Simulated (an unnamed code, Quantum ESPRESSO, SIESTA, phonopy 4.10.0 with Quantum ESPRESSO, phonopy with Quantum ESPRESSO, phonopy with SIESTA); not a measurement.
**Li3SCl (Pm-3m): what a setting does to phonons from forces**

Wanted: convergence of finite-displacement phonons of Li3SCl (Pm-3m).

Method: DFT PBE, plane waves, GBRV ultrasoft pseudopotentials (first level), in Quantum ESPRESSO 7.5.

The structure was built from a prototype and need not be the compound's stable phase.

**1. The structure**

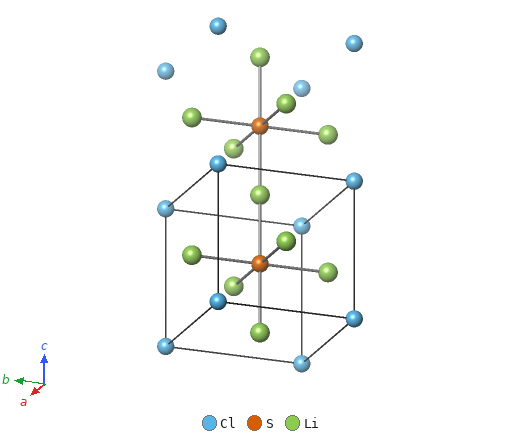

The cell as given, from a free direction (chlorine blue, sulfur orange, lithium green). 1×1×2 cells are drawn. Some periodic images of atoms are drawn too.

**2. A probe with smearing**

A cheap run with smearing and empty bands tells whether the crystal has a gap, which sets the smearing width and the k meshes later on.

This step: DFT PBE, scalar-relativistic, plane waves, PAW; PAW set soft_1 (unnamed code).

The input, input.yaml:

```yaml
crystal:
  lattice:
    - [5.304, 0.0, 0.0]
    - [0.0, 5.304, 0.0]
    - [0.0, 0.0, 5.304]
  atoms:
    - { symbol: Cl, position: [0.0, 0.0, 0.0] }
    - { symbol: S, position: [0.5, 0.5, 0.5] }
    - { symbol: Li, position: [0.5, 0.5, 0.0] }
    - { symbol: Li, position: [0.5, 0.0, 0.5] }
    - { symbol: Li, position: [0.0, 0.5, 0.5] }
kpoints:
  mp_grid: { grid: [4, 4, 4] }
hamiltonian:
  xc: pbe
  pseudopotentials: { kind: paw, paw: { folder: soft_1 } }
scf:
  occupations: { method: gaussian, width: 0.1 }
output:
  forces: true
  stress: true
  eigenvalues: true
```

Started as:

```sh
dft run input.yaml --threads 2 --pin off --max-ram 5120MiB --backend cpu --events-out ev --progress --plain --runs-dir out
```

Numbers of over 12 decimals in the logs are rounded to 6 here.

The log of the run:

```text
Engine: dft, x86_64-unknown-linux-gnu
Pseudopotentials: kind: paw
Pseudopotential: Cl, paw, valence charge 7, recommended cutoff 420 eV (normal), soft_1/Cl.paw
Pseudopotential: S, paw, valence charge 6, recommended cutoff 420 eV (normal), soft_1/S.paw
Pseudopotential: Li, paw, valence charge 3, recommended cutoff 420 eV (normal), soft_1/Li.paw
Functional definition: PBE
  parameter kappa = 0.804
  parameter beta = 0.066725
  exchange = pbe_x(kappa = kappa, mu = beta*pi^2/3)
  correlation = pbe_c(beta = beta)
Crystal: 5 atoms, lattice volume = 149.214 Å³
Basis set: ecut = 420 eV, 2945 PW (Γ), exchange–correlation on 72×72×72 points (8 copies of the dense FFT grid, shifted against one another)
Bands: 16, of which v1, the nominal top of the filled ones, is band 11 counted from 1 (10 counted from 0)
Symmetry: 48 space group operations
Space group: Pm-3m (ITA 221), of the structure as read, at distance tolerance 5.3e-5 Å
[...]
Σ components = -2601.276289   (vs F -2601.276289, Δ=0.00e0)
--- Forces (eV/Å), atoms counted from 1 ---
  atom   1  Cl    -0.00000000     0.00000000    -0.00000000
  atom   2  S      0.00000000     0.00000000     0.00000000
  atom   3  Li     0.00000000     0.00000000    -0.00000000
  atom   4  Li     0.00000000    -0.00000000    -0.00000000
  atom   5  Li     0.00000000    -0.00000000    -0.00000000
  max |Σ_I F_I| component: 1.95e-29 eV/Å
--- Stress (GPa, compression-positive) ---
       -5.222632      -0.000000       0.000000
        0.000000      -5.222632       0.000000
        0.000000       0.000000      -5.222632
  P = ⅓ Tr σ = -5.2226 GPa (-52.226 kbar)
--- Band table (eV; the first three rows and the last of 10) ---
  k-point 0: bands = [... 7 lower, -2.1340, -1.4249, -1.4249, -1.4249, 1.6985, 4.4967, 4.4967, 6.6818]
  k-point 1: bands = [... 7 lower, -2.0237, -1.6720, -1.5153, -1.5153, 2.3425, 4.5434, 4.7152, 6.0433]
  k-point 2: bands = [... 7 lower, -1.7952, -1.7952, -1.7245, -1.7245, 3.5886, 3.7469, 5.1956, 5.5853]
  k-point 9: bands = [... 7 lower, -2.0391, -1.7270, -1.7270, -1.7270, 3.9670, 3.9670, 3.9670, 5.9528]
[key lines of the parts left out:]
SCF converged after 8 iterations
Free energy (F): -2601.276289 eV
Fermi energy:    0.205996 eV
```

Run time: 0.74 s. Hardware: 2 threads of AMD EPYC 7B13 (Zen 3), shared host; peak memory 0.4 GiB.

Numbers from this step:

```
pressure          : -5.223 GPa
gap on the k-mesh : 2.991 eV
volume per atom   : 29.84 Å³
```

A gap of 3.0 eV opens on this mesh, so the crystal is taken as an insulator; the start stands at -5.2 GPa.

**3. Relaxing the cell, Quantum ESPRESSO PBE**

A level has its own equilibrium cell, which is sought here; levels that aren't relaxed below take the first one's cell. Plane waves with GBRV ultrasoft potentials: the basis doesn't move with the atoms and converges with the cutoff.

This step: DFT PBE, plane waves, GBRV ultrasoft pseudopotentials (Quantum ESPRESSO 7.5).

The input, relax.py:

```python
import os
import numpy as np
from ase.io import read, write
from ase.calculators.espresso import Espresso, EspressoProfile
from ase.constraints import FixSymmetry
from ase.optimize import BFGS
from ase.filters import FrechetCellFilter

def calculator(label):
    return Espresso(profile=EspressoProfile(command='mpirun -n 2 pw.x -nk 2', pseudo_dir=os.path.abspath('pseudo')), directory=label,
                    pseudopotentials={'Cl': 'Cl.upf', 'S': 'S.upf', 'Li': 'Li.upf'}, kpts=(4, 4, 4),
                    input_data=dict(ecutwfc=61.0, ecutrho=366.0, occupations='smearing', smearing='gaussian', degauss=0.002, conv_thr=1e-10,
                                    mixing_beta=0.7, electron_maxstep=200, tprnfor=True, tstress=True))

atoms = read('POSCAR')
atoms.set_constraint(FixSymmetry(atoms, symprec=1e-3))
atoms.calc = calculator('relax')
opt = BFGS(FrechetCellFilter(atoms), trajectory='relax.traj')
if not opt.run(fmax=0.002, steps=80):
    raise RuntimeError('relaxation not converged')
print('cell', atoms.cell.cellpar().round(4), 'volume per atom', round(atoms.get_volume() / len(atoms), 4))
```

The input, POSCAR:

```
Cl S  Li
 1.0000000000000000
     5.3040000000000003    0.0000000000000000    0.0000000000000000
     0.0000000000000000    5.3040000000000003    0.0000000000000000
     0.0000000000000000    0.0000000000000000    5.3040000000000003
 Cl  S   Li 
   1   1   3
Direct
  0.0000000000000000  0.0000000000000000  0.0000000000000000
  0.5000000000000000  0.5000000000000000  0.5000000000000000
  0.5000000000000000  0.5000000000000000  0.0000000000000000
  0.5000000000000000  0.0000000000000000  0.5000000000000000
  0.0000000000000000  0.5000000000000000  0.5000000000000000
```

Started as:

```sh
python relax.py
```

The log of the run:

```text
[clock times left out]
Step          Energy          fmax
BFGS:    0    -1377.178271        0.972415
BFGS:    1    -1377.218559        0.961463
BFGS:    2    -1377.742222        0.775331
BFGS:    3    -1378.136602        0.528648
BFGS:    4    -1378.361492        0.207912
BFGS:    5    -1378.394000        0.046882
BFGS:    6    -1378.395581        0.003025
BFGS:    7    -1378.395586        0.000036
cell [ 4.5916  4.5916  4.5916 90.     90.     90.    ] volume per atom 19.3611
```

Step by step:

| step | energy less that of the first step (eV) | volume (Å³) |
| --- | --- | --- |
| 1 | 0.0000 | 149.21 |
| 2 | -0.0403 | 147.98 |
| 3 | -0.5640 | 131.24 |
| 4 | -0.9583 | 116.40 |
| 5 | -1.1832 | 103.24 |
| 6 | -1.2157 | 95.51 |
| 7 | -1.2173 | 96.89 |
| 8 | -1.2173 | 96.81 |

| cell as run | before | after | change |
| --- | --- | --- | --- |
| a (Å) | 5.304 | 4.592 | -13.4 % |
| b (Å) | 5.304 | 4.592 | -13.4 % |
| c (Å) | 5.304 | 4.592 | -13.4 % |
| volume (Å³/atom) | 29.84 | 19.36 | -35.1 % |

Final coordinates:

```
CELL_PARAMETERS angstrom
4.59163 0.00000 0.00000
0.00000 4.59163 0.00000
0.00000 0.00000 4.59163
ATOMIC_POSITIONS crystal
Cl 0.00000 0.00000 0.00000
S 0.50000 0.50000 0.50000
Li 0.50000 0.50000 0.00000
Li 0.50000 0.00000 0.50000
Li 0.00000 0.50000 0.50000
```

Numbers from this step:

```yaml
volume_per_atom: 19.36 Å³
```

The cutoff is raised for this step, since the stress converges more slowly than the forces and a low one would shrink the cell.

**4. Displaced cells, Quantum ESPRESSO PBE (own cell)**

At the zone centre all cells move alike, so single atoms of the unit cell are moved, by 0.02 Å along the few directions that symmetry leaves unlike. A plane-wave run of another program serves as the yardstick of the series.

The input, forces.py:

```python
import os
import numpy as np
from ase.io import read, write
from ase.calculators.espresso import Espresso, EspressoProfile
from glob import glob

def calculator(label):
    return Espresso(profile=EspressoProfile(command='mpirun -n 2 pw.x -nk 2', pseudo_dir=os.path.abspath('pseudo')), directory=label,
                    pseudopotentials={'Cl': 'Cl.upf', 'S': 'S.upf', 'Li': 'Li.upf'}, kpts=(4, 4, 4),
                    input_data=dict(ecutwfc=45.0, ecutrho=270.0, occupations='smearing', smearing='gaussian', degauss=0.002, conv_thr=1e-10,
                                    mixing_beta=0.7, electron_maxstep=200, tprnfor=True, tstress=False))

forces = []
for name in sorted(glob('POSCAR-*')):
    atoms = read(name, format='vasp')
    atoms.calc = calculator(name.replace('POSCAR', 'disp'))
    forces.append(atoms.get_forces())
    print(name, 'energy', round(atoms.get_potential_energy(), 6), 'eV  largest force', round(float(abs(forces[-1]).max()), 5), 'eV/A', flush=True)
np.save('forces.npy', np.array(forces))
```

The input, POSCAR:

```
Cl S  Li
 1.0000000000000000
     4.5916314000000016    0.0000000000000000    0.0000000000000000
     0.0000000000000000    4.5916314000000016    0.0000000000000000
     0.0000000000000000    0.0000000000000000    4.5916314000000016
 Cl  S   Li 
   1   1   3
Direct
  0.0000000000000000  0.0000000000000000  0.0000000000000000
  0.5000000000000000  0.5000000000000000  0.5000000000000000
  0.5000000000000000  0.5000000000000000  0.0000000000000000
  0.5000000000000000  0.0000000000000000  0.5000000000000000
  0.0000000000000000  0.5000000000000000  0.5000000000000000
```

The input, displace.py:

```python
import phonopy
from phonopy.interface.calculator import read_crystal_structure, write_supercells_with_displacements

cell, info = read_crystal_structure('POSCAR', interface_mode='vasp')
ph = phonopy.Phonopy(cell, supercell_matrix=[1, 1, 1], primitive_matrix='P')
ph.generate_displacements(distance=0.02)
write_supercells_with_displacements('vasp', ph.supercell, ph.supercells_with_displacements)
ph.save('phonopy_disp.yaml')
print(len(ph.supercells_with_displacements), 'displaced supercells of', len(ph.supercell), 'atoms')
```

Started as:

```sh
python displace.py
python forces.py
```

The log of the run:

```text
POSCAR-001 energy -1378.393645 eV  largest force 0.02427 eV/A
POSCAR-002 energy -1378.392194 eV  largest force 0.14615 eV/A
POSCAR-003 energy -1378.393 eV  largest force 0.09641 eV/A
```

The largest force components lie between 0.024 and 0.15 eV/Å. The forces are taken at 45 Ry, well under the cutoff of the relaxation, so they carry a larger basis error.

**5. Force constants by phonopy, Quantum ESPRESSO PBE (own cell)**

Forces over shifts give the constants, symmetry fills in the rest, and the drift of the forces is removed so that the acoustic modes vanish at Γ.

The input, phonons.py:

```python
import numpy as np
import phonopy

ph = phonopy.load('phonopy_disp.yaml', produce_fc=False, is_nac=False)
f = np.load('forces.npy')
ph.forces = f - f.mean(axis=1, keepdims=True)
ph.produce_force_constants()
ph.symmetrize_force_constants()
ph.run_qpoints([[0, 0, 0]])
print('THz', np.round(ph.qpoints.frequencies[0], 3))
ph.set_irreps([0, 0, 0], degeneracy_tolerance=0.05)
ph.show_irreps()
```

Started as:

```sh
python phonons.py
```

The log of the run:

```text
THz [-4.418 -4.418 -4.418 -3.65  -3.65  -3.65  -0.    -0.     0.     5.176
  5.176  5.176 16.783 16.783 16.783]

-------------------------------
  Irreducible representations
-------------------------------
q-point: [0. 0. 0.]
Point group: m-3m
Point group at q-point: m-3m

Original rotation matrices:

     1         2         3         4         5         6
 --------  --------  --------  --------  --------  --------
  1  0  0  -1  0  0   0 -1  0   0  1  0  -1  0  0   1  0  0
  0  1  0   0 -1  0   1  0  0  -1  0  0   0 -1  0   0  1  0
  0  0  1   0  0 -1   0  0  1   0  0 -1   0  0  1   0  0 -1

     7         8         9        10        11        12
 --------  --------  --------  --------  --------  --------
  0  1  0   0 -1  0   1  0  0  -1  0  0   0 -1  0   0  1  0
 -1  0  0   1  0  0   0 -1  0   0  1  0  -1  0  0   1  0  0
  0  0  1   0  0 -1   0  0 -1   0  0  1   0  0 -1   0  0  1

    13        14        15        16        17        18
 --------  --------  --------  --------  --------  --------
 -1  0  0   1  0  0   0  1  0   0 -1  0   0  0  1   0  0 -1
  0  1  0   0 -1  0   1  0  0  -1  0  0   1  0  0  -1  0  0
  0  0 -1   0  0  1   0  0 -1   0  0  1   0  1  0   0 -1  0

    19        20        21        22        23        24
 --------  --------  --------  --------  --------  --------
  0  0  1   0  0 -1   0  0  1   0  0 -1   0  0  1   0  0 -1
  0 -1  0   0  1  0  -1  0  0   1  0  0   0  1  0   0 -1  0
  1  0  0  -1  0  0   0 -1  0   0  1  0  -1  0  0   1  0  0

    25        26        27        28        29        30
 --------  --------  --------  --------  --------  --------
  0  0 -1   0  0  1   0  0 -1   0  0  1   0  0 -1   0  0  1
  1  0  0  -1  0  0   0 -1  0   0  1  0  -1  0  0   1  0  0
  0 -1  0   0  1  0  -1  0  0   1  0  0   0  1  0   0 -1  0

    31        32        33        34        35        36
 --------  --------  --------  --------  --------  --------
  0  0 -1   0  0  1   0  1  0   0 -1  0   1  0  0  -1  0  0
[...]
37        38        39        40        41        42
 --------  --------  --------  --------  --------  --------
[...]
43        44        45        46        47        48
 --------  --------  --------  --------  --------  --------
[...]
Transformation matrix:

 1.000  0.000  0.000
 0.000  1.000  0.000
 0.000  0.000  1.000

Rotation matrices after transformation matrix:

     E         i        C4        S4       C4^2       sgh
 --------  --------  --------  --------  --------  --------
[...]
C4        S4       C4^2       sgh       C2        sgd
 --------  --------  --------  --------  --------  --------
[...]
C4^2       sgh       C2        sgd       C3        S6
 --------  --------  --------  --------  --------  --------
[...]
C2        sgd       C3        S6        C4        S4
 --------  --------  --------  --------  --------  --------
[...]
C3        S6        C2        sgd       C3        S6
 --------  --------  --------  --------  --------  --------
[...]
C4        S4        C3        S6        C4        S4
 --------  --------  --------  --------  --------  --------
[...]
0  1  0   0 -1  0   0  0  1   0  0 -1   0  0  1   0  0 -1
  1  0  0  -1  0  0   1  0  0  -1  0  0   0 -1  0   0  1  0

    C3        S6        C2        sgd       C3        S6
 --------  --------  --------  --------  --------  --------
  0 -1  0   0  1  0  -1  0  0   1  0  0   0 -1  0   0  1  0
  0  0  1   0  0 -1   0  0  1   0  0 -1   0  0 -1   0  0  1
 -1  0  0   1  0  0   0  1  0   0 -1  0   1  0  0  -1  0  0

    C2        sgd       C3        S6        C4        S4
 --------  --------  --------  --------  --------  --------
 -1  0  0   1  0  0   0  1  0   0 -1  0   1  0  0  -1  0  0
  0  0 -1   0  0  1   0  0 -1   0  0  1   0  0 -1   0  0  1
  0 -1  0   0  1  0  -1  0  0   1  0  0   0  1  0   0 -1  0

Character table:

  1 (  -4.418): T1u
    ( 3,   0.0) ( 3, 180.0) ( 1,   0.0) ( 1, 180.0) ( 1, 180.0) ( 1,   0.0)
    ( 1,   0.0) ( 1, 180.0) ( 1, 180.0) ( 1,   0.0) ( 1, 180.0) ( 1,   0.0)
    ( 1, 180.0) ( 1,   0.0) ( 1, 180.0) ( 1,   0.0) ( 0,   0.0) ( 0,   0.0)
    ( 1, 180.0) ( 1,   0.0) ( 0,   0.0) ( 0,   0.0) ( 1,   0.0) ( 1, 180.0)
    ( 0,   0.0) ( 0,   0.0) ( 1, 180.0) ( 1,   0.0) ( 0,   0.0) ( 0,   0.0)
    ( 1,   0.0) ( 1, 180.0) ( 0,   0.0) ( 0,   0.0) ( 1,   0.0) ( 1, 180.0)
    ( 0,   0.0) ( 0,   0.0) ( 1, 180.0) ( 1,   0.0) ( 0,   0.0) ( 0,   0.0)
    ( 1, 180.0) ( 1,   0.0) ( 0,   0.0) ( 0,   0.0) ( 1,   0.0) ( 1, 180.0)

  4 (  -3.650): T2u
    ( 3,   0.0) ( 3, 180.0) ( 1, 180.0) ( 1,   0.0) ( 1, 180.0) ( 1,   0.0)
    ( 1, 180.0) ( 1,   0.0) ( 1, 180.0) ( 1,   0.0) ( 1,   0.0) ( 1, 180.0)
    ( 1, 180.0) ( 1,   0.0) ( 1,   0.0) ( 1, 180.0) ( 0,   0.0) ( 0,   0.0)
    ( 1,   0.0) ( 1, 180.0) ( 0,   0.0) ( 0,   0.0) ( 1, 180.0) ( 1,   0.0)
    ( 0,   0.0) ( 0,   0.0) ( 1,   0.0) ( 1, 180.0) ( 0,   0.0) ( 0,   0.0)
    ( 1, 180.0) ( 1,   0.0) ( 0,   0.0) ( 0,   0.0) ( 1, 180.0) ( 1,   0.0)
    ( 0,   0.0) ( 0,   0.0) ( 1,   0.0) ( 1, 180.0) ( 0,   0.0) ( 0,   0.0)
    ( 1,   0.0) ( 1, 180.0) ( 0,   0.0) ( 0,   0.0) ( 1, 180.0) ( 1,   0.0)

  7 (  -0.000): T1u
[...]
10 (   5.176): T1u
[...]
13 (  16.783): T1u
    ( 3,   0.0) ( 3, 180.0) ( 1,   0.0) ( 1, 180.0) ( 1, 180.0) ( 1,   0.0)
    ( 1,   0.0) ( 1, 180.0) ( 1, 180.0) ( 1,   0.0) ( 1, 180.0) ( 1,   0.0)
    ( 1, 180.0) ( 1,   0.0) ( 1, 180.0) ( 1,   0.0) ( 0,   0.0) ( 0,   0.0)
    ( 1, 180.0) ( 1,   0.0) ( 0,   0.0) ( 0,   0.0) ( 1,   0.0) ( 1, 180.0)
    ( 0,   0.0) ( 0,   0.0) ( 1, 180.0) ( 1,   0.0) ( 0,   0.0) ( 0,   0.0)
    ( 1,   0.0) ( 1, 180.0) ( 0,   0.0) ( 0,   0.0) ( 1,   0.0) ( 1, 180.0)
    ( 0,   0.0) ( 0,   0.0) ( 1, 180.0) ( 1,   0.0) ( 0,   0.0) ( 0,   0.0)
    ( 1, 180.0) ( 1,   0.0) ( 0,   0.0) ( 0,   0.0) ( 1,   0.0) ( 1, 180.0)
```

Worked out from the results:

```yaml
highest_optical_zone_centre_mode_no_lo_to_term: 559.8 cm⁻¹
lowest_optical_zone_centre_mode: -147.4 cm⁻¹
```

No LO-TO term; unit eigenvectors of the mass-weighted matrix. The modes at Γ (shares of kinetic energy by element, %) (negative means imaginary):

| mode | frequency (cm⁻¹) | symmetry | Cl % | S % | Li % |
| --- | --- | --- | --- | --- | --- |
| 1 | -147.4 | T1u | 34 | 0 | 66 |
| 2 | -147.4 | T1u | 34 | 0 | 66 |
| 3 | -147.4 | T1u | 34 | 0 | 66 |
| 4 | -121.7 | T2u | 0 | 0 | 100 |
| 5 | -121.7 | T2u | 0 | 0 | 100 |
| 6 | -121.7 | T2u | 0 | 0 | 100 |
| 7 | 0.0 | T1u | 40 | 36 | 24 |
| 8 | 0.0 | T1u | 40 | 36 | 24 |
| 9 | 0.0 | T1u | 40 | 36 | 24 |
| 10 | 172.7 | T1u | 26 | 48 | 26 |
| 11 | 172.7 | T1u | 26 | 48 | 26 |
| 12 | 172.7 | T1u | 26 | 48 | 26 |
| 13 | 559.8 | T1u | 0 | 15 | 85 |
| 14 | 559.8 | T1u | 0 | 15 | 85 |
| 15 | 559.8 | T1u | 0 | 15 | 85 |

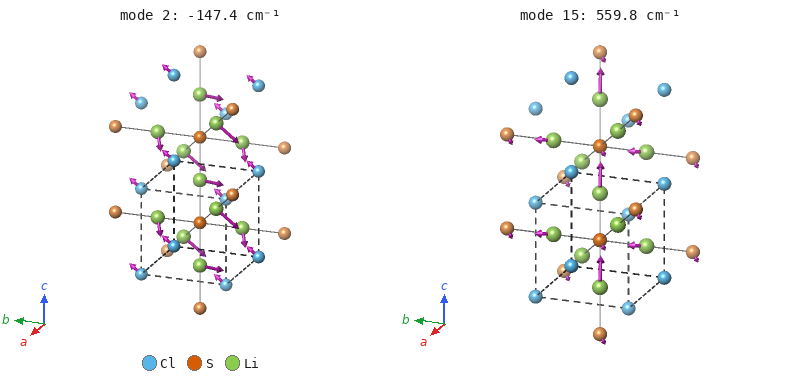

Displacement patterns of modes 2 and 15 at Γ; arrows are exaggerated. 1×1×2 cells are drawn. Some periodic images of atoms are drawn too.

The lowest optical mode at Γ is imaginary, 147i cm⁻¹.

**6. Forces on displaced atoms, energy shift 0.001 Ry**

The energy shift sets how far the orbitals reach: a small one means longer, softer and dearer orbitals. Strictly confined atomic orbitals (DZP) keep the basis small; forces then carry an error of the basis and a ripple from the real-space grid.

This step: DFT PBE, numerical atomic orbitals (DZP), PseudoDojo norm-conserving pseudopotentials converted to PSML (SIESTA 5.4.2).

The input, forces.py:

```python
import os
import numpy as np
from ase.io import read, write
from ase.units import Rydberg
from ase.calculators.siesta import Siesta
from ase.calculators.siesta.parameters import Species
from glob import glob

def calculator(label):
    return Siesta(label='siesta', directory=label, command='mpirun -n 2 siesta < PREFIX.fdf > PREFIX.out', xc='PBE', basis_set='DZP',
                  energy_shift=0.001 * Rydberg, mesh_cutoff=800 * Rydberg, spin='non-polarized', pseudo_path=os.path.abspath('pseudo'), symlink_pseudos=True,
                  species=[Species(symbol=e, basis_set='DZP', pseudopotential=e + '.psml') for e in ['Cl', 'S', 'Li']],
                  fdf_arguments={'kgrid.MonkhorstPack': ['4 0 0 0.0', '0 4 0 0.0', '0 0 4 0.0'], 'SCF.DM.Tolerance': 1e-6, 'MaxSCFIterations': 200, 'SCF.MustConverge': True,
                                 'ElectronicTemperature': '0.01 eV', 'SCF.Mixer.Weight': 0.2, 'SCF.Mixer.History': 8, 'Diag.ParallelOverK': True, 'PAO.Polarization.NonPerturbative': True,
                                 'Grid.CellSampling': ['0.5 0.5 0.0', '0.5 0.0 0.5', '0.0 0.5 0.5']})

forces = []
for name in sorted(glob('POSCAR-*')):
    atoms = read(name, format='vasp')
    atoms.calc = calculator(name.replace('POSCAR', 'disp'))
    forces.append(atoms.get_forces())
    print(name, 'energy', round(atoms.get_potential_energy(), 6), 'eV  largest force', round(float(abs(forces[-1]).max()), 5), 'eV/A', flush=True)
np.save('forces.npy', np.array(forces))
```

POSCAR is that of step 4.

displace.py is that of step 4.

Started as:

```sh
python displace.py
python forces.py
```

The log of the run:

```text
POSCAR-001 energy -1341.109029 eV  largest force 0.02504 eV/A
POSCAR-002 energy -1341.107508 eV  largest force 0.15984 eV/A
```

The run was cut off at its time limit.

The time allotted to this level ran out, so this level gives no phonons.

**7. Forces on displaced atoms, energy shift 0.005 Ry**

Changes to forces.py since step 6:

```diff
@@ -10,3 +10,3 @@
     return Siesta(label='siesta', directory=label, command='mpirun -n 2 siesta < PREFIX.fdf > PREFIX.out', xc='PBE', basis_set='DZP',
-                  energy_shift=0.001 * Rydberg, mesh_cutoff=800 * Rydberg, spin='non-polarized', pseudo_path=os.path.abspath('pseudo'), symlink_pseudos=True,
+                  energy_shift=0.005 * Rydberg, mesh_cutoff=800 * Rydberg, spin='non-polarized', pseudo_path=os.path.abspath('pseudo'), symlink_pseudos=True,
                   species=[Species(symbol=e, basis_set='DZP', pseudopotential=e + '.psml') for e in ['Cl', 'S', 'Li']],
```

POSCAR is that of step 6.

displace.py is that of step 6.

Started as:

```sh
python displace.py
python forces.py
```

The log of the run:

```text
POSCAR-001 energy -1340.719896 eV  largest force 0.02452 eV/A
POSCAR-002 energy -1340.718327 eV  largest force 0.16179 eV/A
POSCAR-003 energy -1340.719209 eV  largest force 0.10817 eV/A
```

The largest force components lie between 0.025 and 0.16 eV/Å.

(Part 1 of 2 ends here.)

[Host names and launcher messages were left out of these logs when they were recorded.]

[Logs are printed without paths, hosts, clocks, repeated set-up lines and the standing remarks that a program may print on its own settings, such as how far it seeks lower states.]

[Hosts, paths, dates, database ids (printed as entryN), source tags and the programs' standing remarks are cut or masked in the printed files.]
